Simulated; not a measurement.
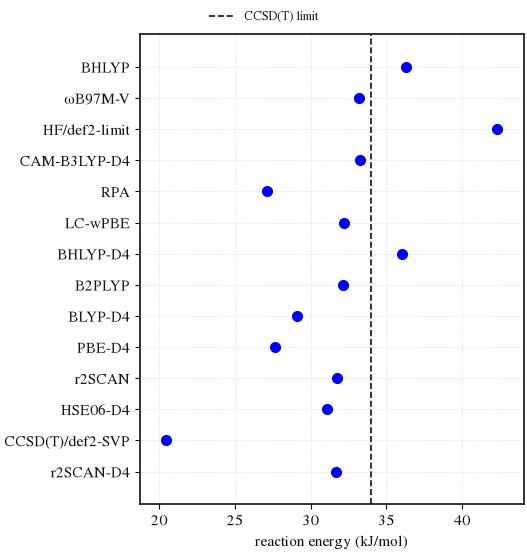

Electronic reaction energy of CH₅BTe (CB[TeH]) + CH₅ClOSi (CO[SiH2]Cl) → BH₂TeCl (ClB[TeH]) + C₂H₈OSi (CO[SiH2]C) (SMILES in brackets) at several levels (functionals in def2-TZVPP unless a basis is named), isolated molecules at PBE0-D4 triple-zeta geometries, minima by their frequencies, no zero-point or thermal terms. The line is frozen-core CCSD(T) at the basis limit (MP2 extrapolated from triple and quadruple zeta, plus CCSD(T) less MP2 in a smaller set). RPA and B2PLYP hold a correlation term that converges slowly with the basis, so part of the distance to the limit is basis error. No dispersion term is added to BHLYP, LC-wPBE, B2PLYP and r2SCAN. The distance of CCSD(T)/def2-SVP to the limit includes basis error. Core potentials past Kr.

Q: What do zero-point energy and temperature add?

A: Zero-point change −1.7 kJ/mol; at 298.15 K and 1 bar the CCSD(T) limit plus thermal terms gives an enthalpy of reaction of 32.3 and a free energy of 32.7 kJ/mol (harmonic PBE0-D4 modes, ideal gas).

Q: What range do the values span, the line included?

A: From 20.5 kJ/mol (CCSD(T)/def2-SVP) to 42.3 kJ/mol (HF/def2-limit).

Known limits of this run: outer-core shells are correlated without core-valence functions, which makes the correlated values less sure; spin-orbit coupling is left out, and with Te it can shift these values; one conformer of each flexible molecule.
